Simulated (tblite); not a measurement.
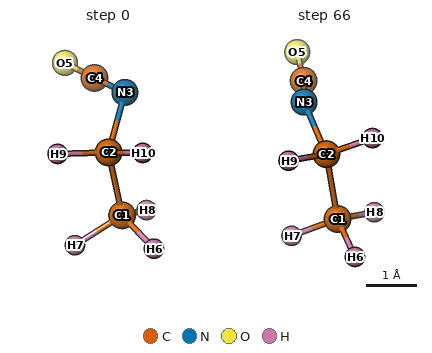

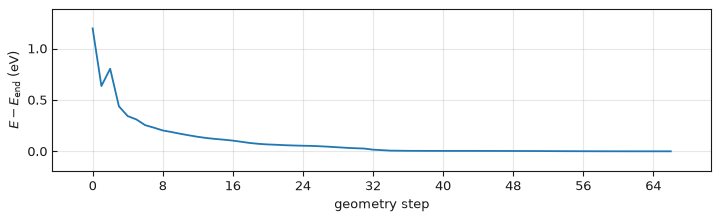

First and last geometry of a relaxation of C$_{3}$H$_{5}$NO, with the history of the run. A ball-and-stick model, seen from a free direction.

These are results of tblite, GFN2-xTB geometry optimisation, gas phase, not measurements. 

Question: Read the history and describe the run.

Answer: It converged. The energy falls by 1.196 eV in 66 geometry steps. The atom that moves furthest after the best rigid fit is N3 (0.77 Å). By element the largest moves are N 0.77 Å, H 0.56 Å, O 0.40 Å, C 0.18 Å. Among the contacts that change: C4–O5 1.259 → 1.160 Å, N3–C4 1.262 → 1.186 Å, C1–H6 1.139 → 1.087 Å, C1–H7 1.128 → 1.088 Å. Among the angles between lasting bonds that change: C2–N3–C4 120.2° → 145.6°, N3–C4–O5 179.1° → 169.5°, N3–C2–H9 114.3° → 106.7°. Among other motions, groups turn about C2–N3 by about 85°, C1–C2 by about 50°.

```
step  E − E(0), eV
   0        0.0000
   1       -0.5607
   2       -0.3920
   3       -0.7579
   4       -0.8527
   5       -0.8859
   6       -0.9413
   7       -0.9657
   8       -0.9926
   9       -1.0079
  10       -1.0248
  13       -1.0663
  16       -1.0915
  19       -1.1233
  22       -1.1363
  25       -1.1429
  28       -1.1564
  31       -1.1686
  34       -1.1889
  37       -1.1912
  39       -1.1916
  42       -1.1919
  45       -1.1920
  48       -1.1925
  51       -1.1931
  54       -1.1943
  57       -1.1950
  60       -1.1954
  63       -1.1955
  66       -1.1956
```
